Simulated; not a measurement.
How methods differ on CH5Si (SMILES [CH2][SiH3])

CH5Si has 7 atoms, charge 0, and is taken as a doublet. As SMILES, `[CH2][SiH3]`. The coordinates come from a PBE0-D4/def2-TZVP relaxation.

```xyz
7

C    -0.1726   -1.1030    0.0474
Si    0.1323    0.7098   -0.0290
H    -1.1390   -1.5222    0.3085
H     0.5883   -1.8348   -0.2038
H    -0.1912    1.2566   -1.3791
H    -0.7197    1.4201    0.9618
H     1.5631    1.0056    0.2485
```

Quantity: the energy change with the C1–Si2 bond stretched from 1.840 to 3.680 Å, in eV. The values are calculated.

```json
{"level": "UHF/STO-3G", "kind": "Hartree–Fock", "program": "unnamed code", "value (eV)": "4.22", "less FCI/STO-3G": "-0.55", "CPU time (all runs)": "0.33 s"}
{"level": "UBLYP/STO-3G", "kind": "GGA", "program": "unnamed code", "value (eV)": "5.45", "less FCI/STO-3G": "+0.68", "CPU time (all runs)": "6.2 s"}
{"level": "UPBE/STO-3G", "kind": "GGA", "program": "unnamed code", "value (eV)": "5.57", "less FCI/STO-3G": "+0.80", "CPU time (all runs)": "6.9 s"}
{"level": "U-r2SCAN/STO-3G", "kind": "meta-GGA", "program": "unnamed code", "value (eV)": "5.34", "less FCI/STO-3G": "+0.57", "CPU time (all runs)": "15 s"}
{"level": "UPBE0/STO-3G", "kind": "global hybrid", "program": "unnamed code", "value (eV)": "5.50", "less FCI/STO-3G": "+0.73", "CPU time (all runs)": "6.3 s"}
{"level": "U-wB97X/STO-3G", "kind": "range-separated hybrid", "program": "unnamed code", "value (eV)": "5.56", "less FCI/STO-3G": "+0.79", "CPU time (all runs)": "34 s"}
{"level": "UMP2/STO-3G", "kind": "perturbation theory", "program": "unnamed code", "value (eV)": "4.71", "less FCI/STO-3G": "-0.06", "CPU time (all runs)": "0.35 s"}
{"level": "UBCCD(T)/STO-3G", "kind": "coupled cluster or CI", "program": "unnamed code", "value (eV)": "4.79", "less FCI/STO-3G": "+0.02", "CPU time (all runs)": "0.75 s"}
{"level": "FCI/STO-3G", "kind": "exact in the basis", "program": "unnamed code", "value (eV)": "4.77", "less FCI/STO-3G": "0.00", "CPU time (all runs)": "62 s"}
```

FCI/STO-3G is exact within its basis and frozen core, so for wave-function methods in that basis the difference is their error; functionals converge differently with the basis, so for them it is only a difference. The first shape isn't each level's own minimum. The values span 4.22 to 5.57 eV. Spin contamination of the reference (⟨S²⟩ at least 0.1 too high) touches UHF/STO-3G, UBLYP/STO-3G, UPBE/STO-3G, U-r2SCAN/STO-3G, UPBE0/STO-3G, U-wB97X/STO-3G, UMP2/STO-3G, UBCCD(T)/STO-3G. All rows use very small basis sets, so none should be taken for the real molecule's value. CPU times are rough (shared hosts).

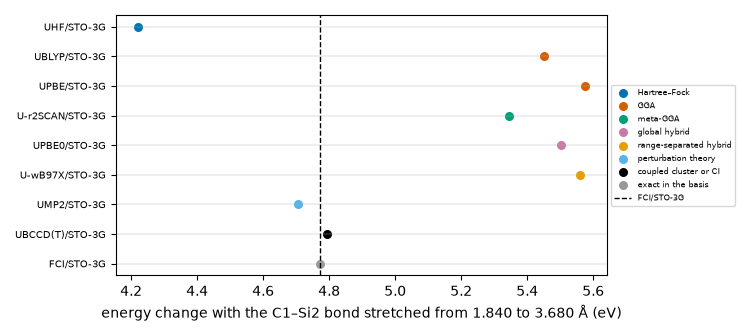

The values of the table, level by level.
